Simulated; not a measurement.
# What TaInS3 (model cell, started as cubic perovskite with Ta in the octahedra) distorts into

Which phase does TaInS3 (model cell, started as cubic perovskite with Ta in the octahedra) fall into along its unstable mode, and how much energy does it gain?

Main program and level: unnamed code; DFT PBE, scalar-relativistic, plane waves, PAW; PAW set soft_1.

The structure was built from a prototype and need not be the compound's stable phase.

**1. The structure**

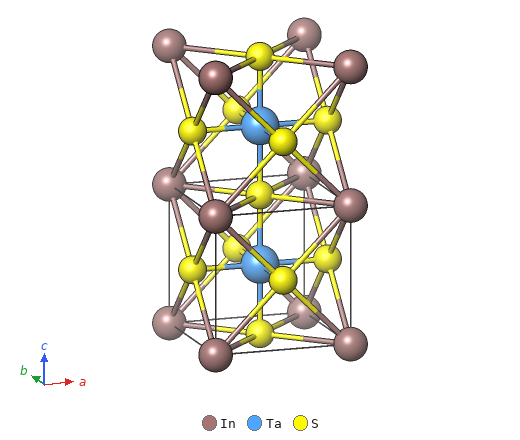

The starting structure, seen slightly off an axis (indium brown, tantalum blue, sulfur yellow). 1×1×2 cells are drawn. Some periodic images of atoms are drawn too.

**2. Phonons on a q mesh**

The cell comes from relaxations at this level that are not shown. Stability and thermal properties need the whole zone. Linear response on a 2×2×2 q mesh gives force constants as far as a supercell of that size would.

Contents of input.yaml:

```yaml
crystal:
  lattice:
    - [4.8575955774, 0.0, 0.0]
    - [0.0, 4.8575955774, 0.0]
    - [0.0, 0.0, 4.8575955774]
  atoms:
    - { symbol: In, position: [0.0, 0.0, 0.0] }
    - { symbol: Ta, position: [0.5, 0.5, 0.5] }
    - { symbol: S, position: [0.5, 0.5, 0.0] }
    - { symbol: S, position: [0.5, 0.0, 0.5] }
    - { symbol: S, position: [0.0, 0.5, 0.5] }
kpoints:
  mp_grid: { grid: [8, 8, 8] }
hamiltonian:
  xc: pbe
  pseudopotentials: { kind: paw, paw: { folder: soft_1 } }
scf:
  occupations: { method: methfessel_paxton, width: 0.2 }
output:
  eigenvalues: true
phonons:
  method: dfpt
  qmesh: [2, 2, 2]
  temperatures: { t_max: 1000, t_step: 50 }
  qpath:
    path:
      - [[0.0, 0.0, 0.0], [0.0, 0.5, 0.0], [0.5, 0.5, 0.0], [0.0, 0.0, 0.0], [0.5, 0.5, 0.5], [0.0, 0.5, 0.0]]
      - [[0.5, 0.5, 0.5], [0.5, 0.5, 0.0]]
    npoints: 10
```

Run with:

```
dft run input.yaml --threads 4 --pin off --max-ram 16384MiB --backend cpu --events-out ev --progress --plain --runs-dir out
```

Numbers of over 12 decimals in the logs are rounded to 6 here.

Log:

```text
Engine: dft, aarch64-unknown-linux-gnu
Pseudopotentials: kind: paw
Pseudopotential: In, paw, valence charge 13, recommended cutoff 420 eV (normal), soft_1/In.paw
Pseudopotential: Ta, paw, valence charge 13, recommended cutoff 420 eV (normal), soft_1/Ta.paw
Pseudopotential: S, paw, valence charge 6, recommended cutoff 420 eV (normal), soft_1/S.paw
Functional definition: PBE
  parameter kappa = 0.804
  parameter beta = 0.066725
  exchange = pbe_x(kappa = kappa, mu = beta*pi^2/3)
  correlation = pbe_c(beta = beta)
Crystal: 5 atoms, lattice volume = 114.621 Å³
Basis set: ecut = 420 eV, 2205 PW (Γ), exchange–correlation on 72×72×72 points (8 copies of the dense FFT grid, shifted against one another)
Bands: 27, of which v1, the nominal top of the filled ones, is band 22 counted from 1 (21 counted from 0)
Symmetry: 48 space group operations
k-points: 35 of 512
Non-local potential: In, projectors of the file, l = 0: 2, l = 1: 2, l = 2: 2, l = 3: 1
Non-local potential: Ta, projectors of the file, l = 0: 3, l = 1: 2, l = 2: 2, l = 3: 1
Non-local potential: S, projectors of the file, l = 0: 2, l = 1: 2, l = 2: 1
PAW form: soft (Blöchl's): semilocal exchange-correlation on the pseudo side does not see the compensation charge
PAW one-centre angular grid: In, 590 points (default); XC on 64 Gauss nodes
PAW one-centre angular grid: Ta, 590 points (default); XC on 64 Gauss nodes
PAW one-centre angular grid: S, 110 points (default); XC on 64 Gauss nodes
Initial density: superposition of atomic densities (chi_scale 0.1, normalization cell, long waves kept (reshape's long-wave potential 0.00 eV rms))
Initial wavefunctions: pseudopotential atomic-orbital guess
Functional: x = pbe(κ = 0.804, μ = 0.219515), c = pbe(β = 0.066725)
SCF iter   1: F=—  HF=-18240.417888 eV  |F-HF|=—  |Δ(HF+E_count)|=         —  Δρ=2.55e-2  dr2=6.60e-1  ethr=3.10e-3  ⟨swp⟩=6.5  Hψ=4403  notcnv=0
preconditioner: auto → Kerker (q_TF=auto, 2.326 Å⁻¹)  [metal: Δε(μ)=0.130 eV  Ē_g=9.854 eV  σ=0.200 eV  W_gap=0.48  n_scr=26 (ndim 8)  ℏωp=20.8 eV  f_vac=0.000  D(μ)=1.49/eV (n_scr^D=6)]
SCF iter   2: F=—  HF=-18240.300221 eV  |F-HF|=—  |Δ(HF+E_count)|=   1.18e-1  S|Δr|=    0.00e0  Δρ=1.55e-2  dr2=2.82e-1  ethr=1.50e-3  ⟨swp⟩=1.0  Hψ=1226  notcnv=0
SCF iter   3: F=—  HF=-18240.238601 eV  |F-HF|=—  |Δ(HF+E_count)|=   6.16e-2  S|Δr|=    0.00e0  Δρ=3.08e-3  dr2=1.99e-2  ethr=6.40e-4  ⟨swp⟩=2.5  Hψ=1418  notcnv=0
SCF iter   4: F=—  HF=-18240.237203 eV  |F-HF|=—  |Δ(HF+E_count)|=   1.40e-3  S|Δr|=    0.00e0  Δρ=1.26e-3  dr2=3.67e-3  ethr=4.52e-5  ⟨swp⟩=2.5  Hψ=1690  notcnv=0  defer=10
SCF iter   5: F=—  HF=-18240.237576 eV  |F-HF|=—  |Δ(HF+E_count)|=   3.73e-4  S|Δr|=    0.00e0  Δρ=3.93e-4  dr2=4.98e-4  ethr=8.33e-6  ⟨swp⟩=2.0  Hψ=1235  notcnv=0  defer=10
SCF iter   6: F=—  HF=-18240.237615 eV  |F-HF|=—  |Δ(HF+E_count)|=   3.88e-5  S|Δr|=    0.00e0  Δρ=9.44e-5  dr2=1.13e-5  ethr=1.13e-6  ⟨swp⟩=2.0  Hψ=1284  notcnv=0  defer=12
SCF iter   7: F=—  HF=-18240.237618 eV  |F-HF|=—  |Δ(HF+E_count)|=   3.34e-6  S|Δr|=    0.00e0  Δρ=2.21e-5  dr2=5.12e-7  ethr=2.57e-8  ⟨swp⟩=2.0  Hψ=1566  notcnv=0  defer=13
SCF iter   8: F=—  HF=-18240.237617 eV  |F-HF|=—  |Δ(HF+E_count)|=   1.34e-6  S|Δr|=    0.00e0  Δρ=4.63e-6  dr2=3.57e-8  ethr=1.16e-9  ⟨swp⟩=2.0  Hψ=1412  notcnv=0  defer=18
SCF iter   9: F=—  HF=-18240.237617 eV  |F-HF|=—  |Δ(HF+E_count)|=   1.51e-8  S|Δr|=    0.00e0  Δρ=8.37e-7  dr2=7.96e-10  ethr=8.12e-11  ⟨swp⟩=2.4  Hψ=1556  notcnv=0  defer=18
SCF iter  10: F=—  HF=-18240.237617 eV  |F-HF|=—  |Δ(HF+E_count)|=  4.37e-11  S|Δr|=    0.00e0  Δρ=1.01e-7  dr2=1.24e-11  ethr=1.81e-12  ⟨swp⟩=2.4  Hψ=1629  notcnv=0  defer=18
SCF iter  11: F=-18240.237617 eV  HF=-18240.237617 eV  |F-HF|=0.00e0  |Δ(HF+E_count)|=  1.09e-11  S|Δr|=    0.00e0  Δρ=3.11e-8  dr2=1.69e-12  ethr=1.00e-12  ⟨swp⟩=9.5  Hψ=4938  notcnv=0
SCF 1 converged in 11 iterations: F = -18240.237617 eV  dr2 = 1.69e-12
  greatest PAW one-centre occupation: 0.999 electrons in one spin orbital (limit 2), on the Ta atom at site 1 (counted from 0), in its partial waves of l = 0
Initial density: read from a saved state, or passed on in memory by an earlier SCF of this step, an earlier step, the calling program or the single point that the run made first
iter 1 solved again at ethr=1.81e-6 eV; its pass at ethr=3.10e-3 eV (dr2=7.98e-4 eV) is discarded
SCF iter   1: F=—  HF=-18240.237616 eV  |F-HF|=—  |Δ(HF+E_count)|=         —  Δρ=1.66e-6  dr2=1.96e-9  ethr=1.81e-6  ⟨swp⟩=3.1  Hψ=6972  notcnv=0
eigensolver tolerance schedule: the retry pair's looser diagonalisation over-reported the residual by 406257.66 of it (diagonalisation noise at an unbounded share of the residual, at the tolerance the schedule requests for it); recorded, not acted on — ethr = c·dr2/N_el stays at c = 1.0e-1
preconditioner: auto → Kerker (q_TF=auto, 2.326 Å⁻¹)  [metal: Δε(μ)=0.122 eV  Ē_g=9.751 eV  σ=0.200 eV  W_gap=0.48  n_scr=26 (ndim 8)  ℏωp=20.8 eV  f_vac=0.000  D(μ)=1.10/eV (n_scr^D=6)]
SCF iter   2: F=—  HF=-18240.237617 eV  |F-HF|=—  |Δ(HF+E_count)|=   1.10e-6  S|Δr|=    0.00e0  Δρ=7.41e-7  dr2=3.72e-10  ethr=4.46e-12  ⟨swp⟩=5.1  Hψ=3174  notcnv=0
SCF iter   3: F=—  HF=-18240.237617 eV  |F-HF|=—  |Δ(HF+E_count)|=  5.46e-11  S|Δr|=    0.00e0  Δρ=5.08e-7  dr2=1.77e-10  ethr=1.00e-12  ⟨swp⟩=1.1  Hψ=951  notcnv=0
SCF iter   4: F=—  HF=-18240.237617 eV  |F-HF|=—  |Δ(HF+E_count)|=  2.91e-11  S|Δr|=    0.00e0  Δρ=2.80e-7  dr2=5.58e-11  ethr=1.00e-12  ⟨swp⟩=1.0  Hψ=945  notcnv=0
SCF iter   5: F=—  HF=-18240.237617 eV  |F-HF|=—  |Δ(HF+E_count)|=  1.09e-11  S|Δr|=    0.00e0  Δρ=1.67e-7  dr2=2.02e-11  ethr=1.00e-12  ⟨swp⟩=1.0  Hψ=945  notcnv=0
SCF iter   6: F=-18240.237617 eV  HF=-18240.237617 eV  |F-HF|=0.00e0  |Δ(HF+E_count)|=    0.00e0  S|Δr|=    0.00e0  Δρ=9.61e-8  dr2=6.67e-12  ethr=1.00e-12  ⟨swp⟩=2.4  Hψ=2024  notcnv=0
SCF 2 converged in 6 iterations: F = -18240.237617 eV  dr2 = 6.67e-12
phonons: the bands overlap, so this run is a metal and interpolates without the dipole-dipole term. If the crystal is really an insulator or semiconductor, its LO-TO splitting is missing
NSCF: frozen V_eff on 35 k-points
NSCF: frozen V_eff on 125 k-points
DFPT response loops at q = (0, 0, 0) (fractional): preconditioner auto → Kerker (q_TF=auto, 2.326 Å⁻¹) (partly filled bands, converged f_vac=0.000); β = 1.00, the filter's whole step (`scf.mixing.beta` (0.50) is not read by the response loops under this deck's `scf.mixing.preconditioner`; to damp them name `kerker` or `kerker_dos`, under which they read `scf.mixing.beta`, and type it under 1.00, their step now; both keys bind the ground state too); Broyden in place of MSR1
NSCF: frozen V_eff on 250 k-points
DFPT response loops at q = (0, 0, -0.5) (fractional): mixed as the last ones told, above
NSCF: frozen V_eff on 250 k-points
DFPT response loops at q = (0, -0.5, -0.5) (fractional): mixed as the last ones told, above
NSCF: frozen V_eff on 250 k-points
DFPT response loops at q = (-0.5, -0.5, -0.5) (fractional): mixed as the last ones told, above
SCF converged after 11 iterations
Stability not checked: this state was not tested for a lower state beside it, because cold or Methfessel-Paxton smearing, or corrected tetrahedra, fill the levels in a way that the test cannot read (fill_not_monotonic; see scf.lower_state_search)
Free energy (F): -18240.237617 eV
Harris-Foulkes:  -18240.237617 eV  (|F-HF|=0.00e0)
Internal energy: -18240.245717 eV  (E = F + TS)
E sigma→0 (E₀):  -18240.239642 eV
Entropy (-TS):   0.008100 eV (1.620 meV/atom)
Fermi energy:    7.700512 eV
Step filling:    the computed levels leave a gap of 0.0011 eV = 0.0 smearing widths at the electron count; against every level under it full and every level over it empty, smearing changes F+E_penalty+E_count by +3.425 meV and its σ→0 estimate by +1.400 meV
--- Per-component energies (eV) ---
  E_band       = -279.114771
  E_kinetic    = 918.702680
  E_local      = -2512.121199  (includes V_loc(G=0)·N_el)
  E_nonlocal   = 419.220120
  E_hartree    = 931.852018
  E_xc         = -730.493346
  E_vxc        = -569.833372  (∫ρ·V_xc dr)
  E_paw        = -14332.945052  (= ΣΔE_a)
  E_vpaw       = -398.787302  (= ΣTr[D̂ρ^β])
  E_aug_tail   = 0.000238  (compensation charges beyond the density's cutoff)
  E_ewald      = -2934.461176
  E_smearing   = 0.008100  (= −TS)
  E_closure    = 0.000000  (closes the sum)
  Σ components = -18240.237617   (vs F -18240.237617, Δ=0.00e0)
--- Band table (eV; the first three rows and the last of 35) ---
  k-point 0: bands = [... 18 lower, 6.4344, 6.8434, 6.8434, 6.8434, 7.2211, 7.2211, 7.2211, 9.6216, ... 1 higher]
  k-point 1: bands = [... 18 lower, 6.3686, 6.5296, 6.7309, 6.7309, 7.2278, 7.9000, 7.9000, 9.6273, ... 1 higher]
  k-point 2: bands = [... 18 lower, 6.2192, 6.7618, 6.7618, 6.7830, 7.2443, 8.8268, 8.8268, 9.6392, ... 1 higher]
  k-point 34: bands = [... 18 lower, 4.5948, 7.7476, 7.7476, 7.7476, 10.0769, 10.0769, 10.0769, 13.8194, ... 1 higher]
--- Phonons (Γ-DFPT): 4 representative perturbations + reference (Σ response iterations 12) ---
  ASR residual: 1.073e-5 → 0.000e0 eV/Å²; symmetrization residual: 6.877e-6 eV/Å²
  ASR residual per site (eV/Å²): 9.95e-6 7.25e-6 1.07e-5 1.07e-5 1.07e-5
  Γ frequencies (cm⁻¹): -42.99 -42.99 -42.99 0.00 0.00 0.00 26.25 26.25 26.25 112.39 112.39 112.39 301.72 301.72 301.72
--- Phonons (arbitrary-q DFPT): 4 irreducible q on the 2×2×2 mesh ---
  q = [0.0000, 0.0000, 0.0000] (star 1, of the zone-centre solve; hermiticity 1.62e-6, symmetrization 6.37e-13): -42.99 -42.99 -42.99 -0.00 -0.00 0.00 26.25 26.25 26.25 112.39 112.39 112.39 301.72 301.72 301.72
  q = [0.0000, 0.0000, -0.5000] (star 3, 9 solved perturbations in 975 linear systems a pass and spin channel, the states on 125 of 512 k-point pairs; hermiticity 9.03e-7, symmetrization 8.39e-14): -19.78 -19.78 18.98 18.98 42.36 72.37 72.37 123.49 136.04 136.04 136.26 180.40 286.49 286.49 417.15
  q = [0.0000, -0.5000, -0.5000] (star 3, 9 solved perturbations in 975 linear systems a pass and spin channel, the states on 125 of 512 k-point pairs; hermiticity 1.78e-6, symmetrization 8.21e-14): -92.34 -26.64 14.56 14.56 25.77 125.33 125.33 127.77 127.77 168.36 168.36 185.39 201.93 271.55 451.00
  q = [-0.5000, -0.5000, -0.5000] (star 1, 4 solved perturbations in 350 linear systems a pass and spin channel, the states on 125 of 512 k-point pairs; hermiticity 7.73e-7, symmetrization 1.68e-12): -101.39 -101.39 -95.20 -95.20 -95.20 23.27 23.27 23.27 156.97 156.97 156.97 190.68 190.68 190.68 477.07
  sum rule: each row above includes the acoustic sum rule's correction from the zone centre's row sums; it moved no ω² by more than (0.30 cm⁻¹)²
  mesh force constants: q→R imaginary residual 6.56e-18; ASR residual 1.073e-5 → 0.000e0 eV/Å²; symmetrization residual 8.882e-15 eV/Å²
  interpolated dispersion: 62 rows × 15 modes
  density of states and harmonic sums: on the 14×14×14 q-mesh, interpolated from the force constants of a 2×2×2 supercell (no non-analytic term)
  largest difference from the sums on the solved wave vectors: F 3.51e-1 eV, S 4.73e-4 and C_V 1.23e-4 eV/K
  zero-point energy: 0.117166 eV/cell   skipped modes (ω ≤ 0): 199, of them read as no rigid motion or as one in doubt: 196 (1.455e0 modes/cell left out, lowest -101.39 cm⁻¹)   left out of the sums: 9.71e-2 of the cell's modes: C_V's classical limit lies that fraction below 3 k_B per atom; for a crystal, a wire or a layer, F and S can be off by more, and a phonons.interpolated_qmesh denser along its periods is the remedy for the sampling
```

Wall time 3.8 min (4 threads of Arm Neoverse V1, shared host); peak memory 1.2 GiB.

Numbers from this step:

```yaml
volume_per_atom: 22.92 Å³
gap_on_the_k_mesh: 0 eV
sum_rule_residual_before_enforcement: 1.07e-5 eV/Å²
lowest_frequency_on_the_path: -101.4 cm⁻¹
point_group: m-3m
highest_frequency: 477.1 cm⁻¹
highest_optical_zone_centre_mode_no_lo_to_term: 301.7 cm⁻¹
lowest_optical_zone_centre_mode: -42.99 cm⁻¹
lowest_mode_on_the_q_mesh_acoustic_ones_at_the_zone_centre_apart: -101.4 cm⁻¹
```

Frequencies (cm⁻¹) solved at each irreducible wavevector; negative means imaginary. Frequencies by wavevector, by row:

| q in reciprocal lattice units | star | mode 1 | mode 2 | mode 3 | mode 4 | mode 13 | mode 14 | mode 15 |
| --- | --- | --- | --- | --- | --- | --- | --- | --- |
| 0 0 0 | 1 | -43 | -43 | -43 | 0 | 301.7 | 301.7 | 301.7 |
| 0 0 -0.5 | 3 | -19.8 | -19.8 | 19 | 19 | 286.5 | 286.5 | 417.1 |
| 0 -0.5 -0.5 | 3 | -92.3 | -26.6 | 14.6 | 14.6 | 201.9 | 271.6 | 451 |
| -0.5 -0.5 -0.5 | 1 | -101.4 | -101.4 | -95.2 | -95.2 | 190.7 | 190.7 | 477.1 |

Interpolated from a 2×2×2 q mesh. The phonon branches at the labelled points (cm⁻¹):

| point | branch 1 | branch 2 | branch 3 | branch 4 | branch 12 | branch 13 | branch 14 | branch 15 |
| --- | --- | --- | --- | --- | --- | --- | --- | --- |
| Γ | -43 | -43 | -43 | 0 | 112 | 302 | 302 | 302 |
| X | -20 | -20 | 19 | 19 | 180 | 286 | 286 | 417 |
| M | -92 | -27 | 15 | 15 | 185 | 202 | 272 | 451 |
| Γ | -43 | -43 | -43 | 0 | 112 | 302 | 302 | 302 |
| R | -101 | -101 | -95 | -95 | 191 | 191 | 191 | 477 |
| X | -20 | -20 | 19 | 19 | 180 | 286 | 286 | 417 |
| jump to R | -101 | -101 | -95 | -95 | 191 | 191 | 191 | 477 |
| M | -92 | -27 | 15 | 15 | 185 | 202 | 272 | 451 |

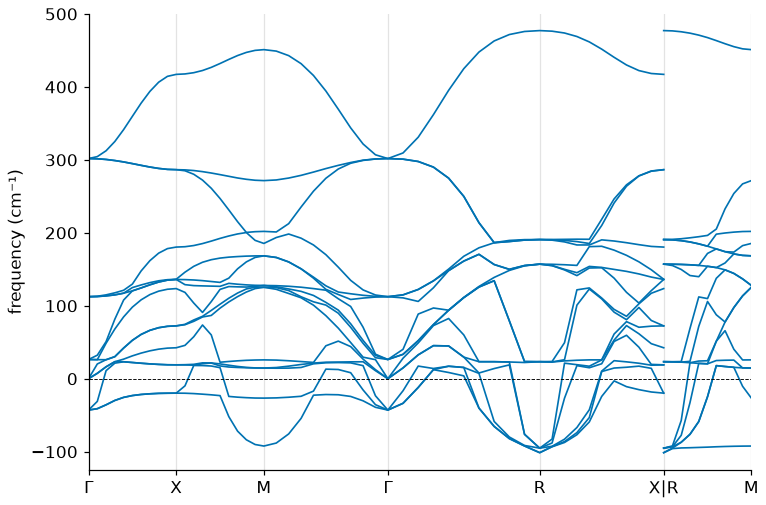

Phonon branches along the path.

Symmetry leaves 4 wavevectors to solve. The lowest mode among them, the acoustic zeros apart, lies at q = (-0.5, -0.5, -0.5) and is imaginary, 101.4i cm⁻¹, so the energy falls along it.

**3. The mode frozen in, largest atomic shift 0 Å**

The mode followed lies at q = (-0.5, -0.5, -0.5) with frequency 101.4i cm⁻¹ and is 2-fold degenerate, the softest among the wavevectors solved. At small amplitude the distorted cell has space group no. 69 by a symmetry search on the positions. The undistorted cell that holds it gives the zero of energy on the same k mesh.

System of this step: TaInS3 (model cell, started as cubic perovskite with Ta in the octahedra). It takes space group Pm-3m (No. 221, cubic). The conventional cell has a = 4.858 Å, b = 4.858 Å, c = 4.858 Å, α = 90.00°, β = 90.00°, γ = 90.00°. Nearest to In lie 12 S at 3.43 Å. Nearest to Ta lie 6 S at 2.43 Å. Nearest to S lie 2 Ta at 2.43 Å. Farther neighbours and most contacts between anions are not listed.

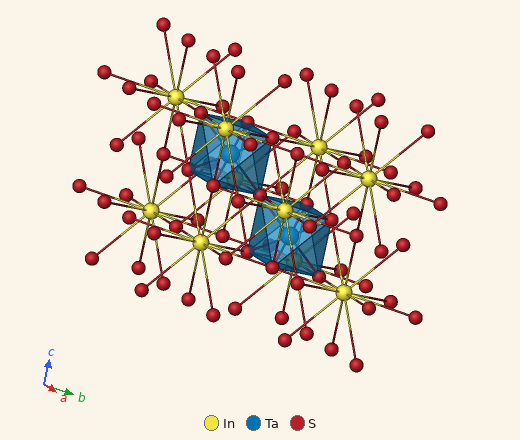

The cell of this step (indium yellow, tantalum blue, sulfur red). Some periodic images of atoms are drawn too.

input.yaml, the sections that differ from step 2:

```yaml
crystal:
  lattice:
    - [4.8575955774, 4.8575955774, 0.0]
    - [4.8575955774, 0.0, 4.8575955774]
    - [4.8575955774, 0.0, -4.8575955774]
  atoms:
    - { symbol: In, position: [0.0, 0.0, 1.0] }
    - { symbol: In, position: [0.0, 0.5, 0.5] }
    - { symbol: Ta, position: [0.5, 0.25, 0.75] }
    - { symbol: Ta, position: [0.5, 0.75, 0.25] }
    - { symbol: S, position: [0.5, 0.0, 1.0] }
    - { symbol: S, position: [0.5, 0.5, 0.5] }
    - { symbol: S, position: [0.0, 0.0, 0.5] }
    - { symbol: S, position: [0.0, 0.5, 0.0] }
    - { symbol: S, position: [0.5, 0.0, 0.5] }
    - { symbol: S, position: [0.5, 0.5, 0.0] }
output:
  forces: true
  stress: true
  eigenvalues: true
# kpoints, hamiltonian, scf: as in step 2
# phonons: removed
```

Log:

```text
[...]
Crystal: 10 atoms, lattice volume = 229.242 Å³
Basis set: ecut = 420 eV, 4477 PW (Γ), exchange–correlation on 96×96×96 points (8 copies of the dense FFT grid, shifted against one another)
Bands: 54, of which v1, the nominal top of the filled ones, is band 44 counted from 1 (43 counted from 0)
Symmetry: 96 space group operations
[...]
k-points: 29 of 512
[...]
k-point 0: bands = [... 40 lower, 6.8417, 7.2450, 7.2450, 7.2450, 7.7396, 7.7396, 7.7396, 9.6475, ... 6 higher]
  k-point 1: bands = [... 40 lower, 6.6796, 7.6309, 7.6309, 7.6326, 7.6326, 7.6393, 7.6751, 9.8986, ... 6 higher]
  k-point 2: bands = [... 40 lower, 6.5843, 7.3475, 7.3475, 7.5005, 8.1973, 8.1973, 8.2321, 9.5772, ... 6 higher]
  k-point 28: bands = [... 40 lower, 6.7749, 6.7749, 7.2837, 7.2837, 8.9086, 8.9086, 9.9940, 9.9940, ... 6 higher]
[key lines of the parts left out:]
SCF converged after 8 iterations
Free energy (F): -36480.459503 eV
Fermi energy:    7.667878 eV
P = ⅓ Tr σ = -0.0568 GPa (-0.568 kbar)
```

Elapsed: 5.1 s, on 4 threads; peak memory 0.76 GiB; 19 s of CPU time.

This step gave:

| Property | Result |
| --- | --- |
| pressure | -0.05682 GPa |
| energy from the undistorted cell | 0 meV/atom |

The run ends at a pressure of -0.06 GPa.

**4. The mode frozen in, largest atomic shift 0.04 Å**

The atoms are moved along the unstable eigenvector, the largest shift by 0.04 Å, with the cell fixed.

input.yaml, the sections that differ from step 3:

```yaml
crystal:
  lattice:
    - [4.8575955774, 4.8575955774, 0.0]
    - [4.8575955774, 0.0, 4.8575955774]
    - [4.8575955774, 0.0, -4.8575955774]
  atoms:
    - { symbol: In, position: [0.0, 0.0, 1.0] }
    - { symbol: In, position: [0.0, 0.5, 0.5] }
    - { symbol: Ta, position: [0.5, 0.25, 0.75] }
    - { symbol: Ta, position: [0.5, 0.75, 0.25] }
    - { symbol: S, position: [0.5, -0.0028622333, 1.0028622333] }
    - { symbol: S, position: [0.5, 0.5028622333, 0.4971377667] }
    - { symbol: S, position: [0.0025100601, -0.00125503, 0.49874497] }
    - { symbol: S, position: [-0.0025100601, 0.50125503, 0.00125503] }
    - { symbol: S, position: [0.5, 0.0041172633, 0.5041172633] }
    - { symbol: S, position: [0.5, 0.4958827367, -0.0041172633] }
# kpoints, hamiltonian, scf, output: as in step 3
```

Log:

```text
[...]
Crystal: 10 atoms, lattice volume = 229.242 Å³
Basis set: ecut = 420 eV, 4477 PW (Γ), exchange–correlation on 96×96×96 points (8 copies of the dense FFT grid, shifted against one another)
Bands: 54, of which v1, the nominal top of the filled ones, is band 44 counted from 1 (43 counted from 0)
Symmetry: 8 space group operations
[...]
k-points: 95 of 512
[...]
k-point 0: bands = [... 40 lower, 6.8443, 7.1862, 7.2105, 7.2458, 7.7465, 7.7772, 7.7982, 9.6428, ... 6 higher]
  k-point 1: bands = [... 40 lower, 6.6822, 7.4801, 7.5180, 7.6075, 7.6811, 7.7662, 7.8052, 9.8938, ... 6 higher]
  k-point 2: bands = [... 40 lower, 6.5821, 7.3280, 7.3428, 7.4878, 8.2064, 8.2218, 8.2507, 9.5807, ... 6 higher]
  k-point 94: bands = [... 40 lower, 6.8315, 6.8327, 7.2971, 7.7397, 7.8036, 9.6821, 9.8740, 9.9668, ... 6 higher]
[key lines of the parts left out:]
SCF converged after 9 iterations
Free energy (F): -36480.465191 eV
Fermi energy:    7.673275 eV
P = ⅓ Tr σ = 0.0422 GPa (0.422 kbar)
```

Run time: 16 s. Hardware: 4 threads; peak memory 1.1 GiB; 64 s of CPU time.

This step gave:

```
pressure                         : 0.04223 GPa
energy from the undistorted cell : -0.947 meV/atom
```

The energy, extrapolated to zero smearing, is -0.95 meV/atom against the undistorted cell.

The run ends at a pressure of 0.04 GPa, with forces up to 0.038 eV/Å.

(Continued in part 2 of 3.)

[Logs are printed without paths, hosts, clocks, repeated set-up lines and the standing remarks that a program may print on its own settings, such as how far it seeks lower states.]

[Hosts, paths, dates, database ids (printed as entryN), source tags and the programs' standing remarks are cut or masked in the printed files.]
